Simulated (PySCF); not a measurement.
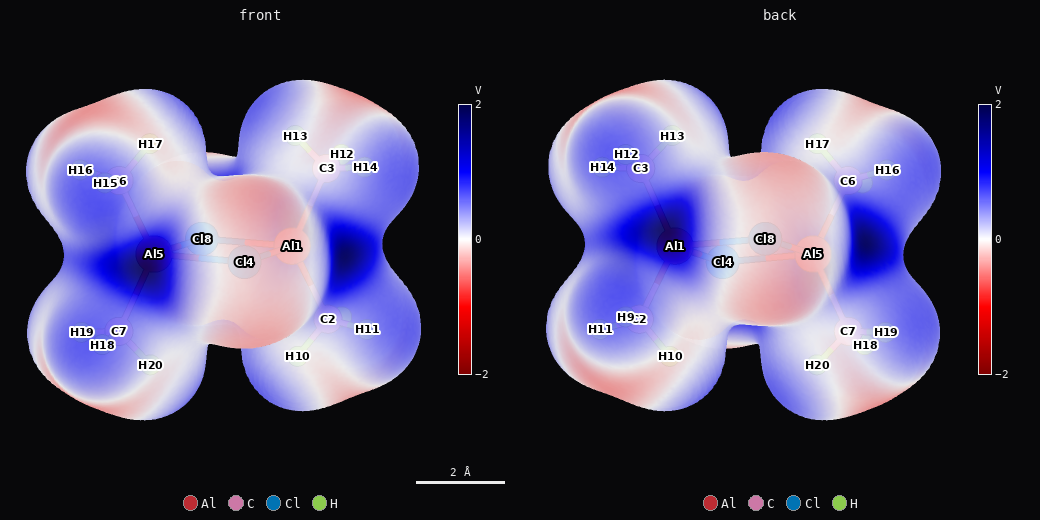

The picture shows: C4H12Al2Cl2 ((Me2Al-mu-Cl)2). The molecular electrostatic potential painted on the density surface at 0.002 e/bohr³, seen from the front and from behind; the colour scale runs from red (negative) to blue (positive).

Geometry: PBE0-D3(BJ)/def2-SVP.

Method: PBE0/pcSseg-1 Al:pcSseg-2, SCF density, gas phase, non-relativistic (PySCF 2.14.0).

```xyz
20

Al   -0.1358    1.5305    0.6183
C    -1.7177    2.5343    0.0958
C     1.3189    2.0786    1.7874
Cl    0.8052    0.5936   -1.2970
Al    0.1201   -1.5258   -0.6152
C     1.7070   -2.5158   -0.0821
C    -1.3308   -2.0949   -1.7789
Cl   -0.8349   -0.5828    1.2906
H    -2.3287    2.7933    0.9769
H    -2.3576    1.9626   -0.5949
H    -1.4491    3.4799   -0.4038
H     0.9469    2.3304    2.7946
H     2.0731    1.2838    1.8996
H     1.8320    2.9723    1.3951
H     2.3155   -2.7855   -0.9616
H     1.4396   -3.4552    0.4298
H     2.3475   -1.9344    0.5998
H    -0.9567   -2.3869   -2.7741
H    -1.8569   -2.9680   -1.3579
H    -2.0753   -1.2959   -1.9230
```

Question: Describe the electrostatic potential map.

Answer: The most negative region (about −0.4 V) lies over C2, C3, C6 and C7, the most positive (about +1.8 V) over Al1 and Al5.

Cost: the PBE0/pcSseg-1 Al:pcSseg-2 NMR shielding run behind this (20 atoms in its input) took 31 s of wall time on 2 threads of AMD EPYC 9R45, with a peak memory of 2.2 GiB. The host was shared, so the time is rough.
